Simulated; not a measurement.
# Bridging oxygens in 43CaO–43SiO₂–14Al₂O₃ (mol %) glass

A 43CaO–43SiO₂–14Al₂O₃ (mol %) glass at 2.83 g/cm³. The cell comes from a melt at 4500 K, run with the pair potential of Pedone and co-workers (2006) and cooled to 300 K at 10 K/ps. After that the atoms were relaxed with PBE in the fixed cell.

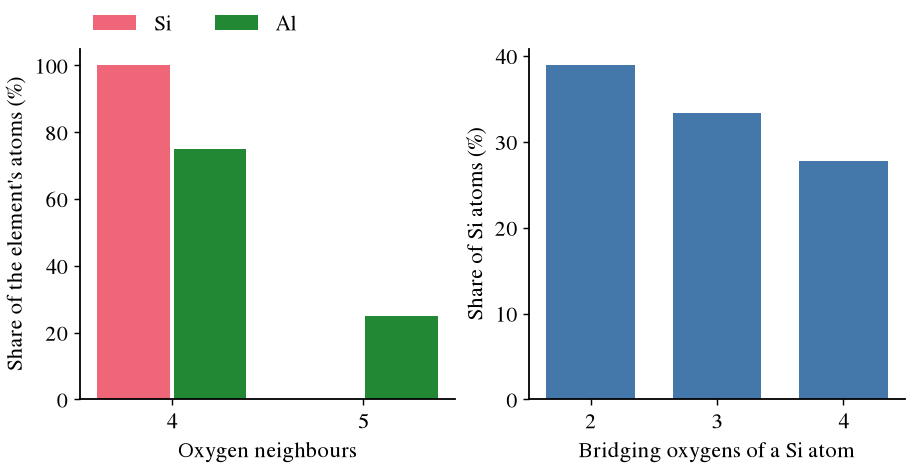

All 18 Si atoms have four oxygen neighbours. Of the 12 Al atoms 9 have four oxygen neighbours and 3 have five. Bonds to Ca aren't counted here. An oxygen bridges where it is bound to two or more Si or Al atoms: 51 of the 72 oxygens do, 21 hang on one such atom. On average a Si atom has 2.89 bridging oxygens. Of the 50 pairs of neighbouring units (each a Si or Al atom with its oxygens), 49 share a corner and 1 an edge. Real glass of this kind has fewer aluminium atoms without exactly four oxygens; some of these come from the fast quench.

Values given without a source come from calculations.

Measured cost: 3.1 min on 4 threads of Arm Neoverse V2, shared host (relaxation of atoms, PBE, Ca3Al2Si3O12, 120 atoms, k-mesh 1×1×1, cutoff 420 eV).
